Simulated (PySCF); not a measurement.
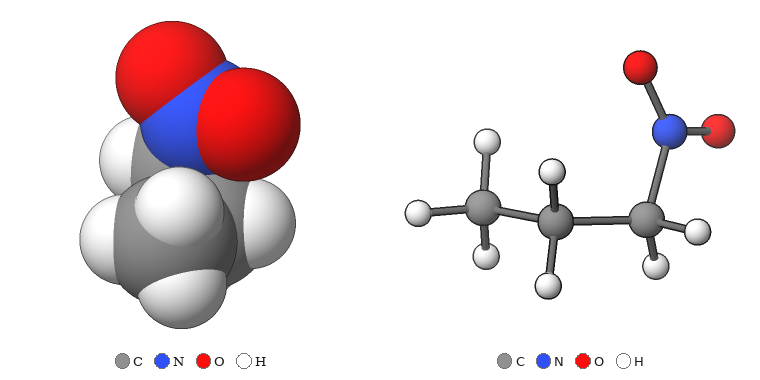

Simulated data, not a measurement (program: PySCF).

Two views of one molecule.

Description:

It has 13 atoms: 3 carbon, 7 hydrogen, 1 nitrogen and 2 oxygen (C3H7NO2). Its SMILES string is `CCC[N+](=O)[O-]`. It has no ring. This geometry has C1 symmetry. Coordination: 3 C tetrahedral; 1 N trigonal planar.

The PBE0-D3(BJ)/def2-SVP geometry optimisation behind this (13 atoms in its input) took 71 s of wall time on one thread of AMD EPYC 7B13, with a peak memory of 0.53 GiB. The host was shared with other jobs.
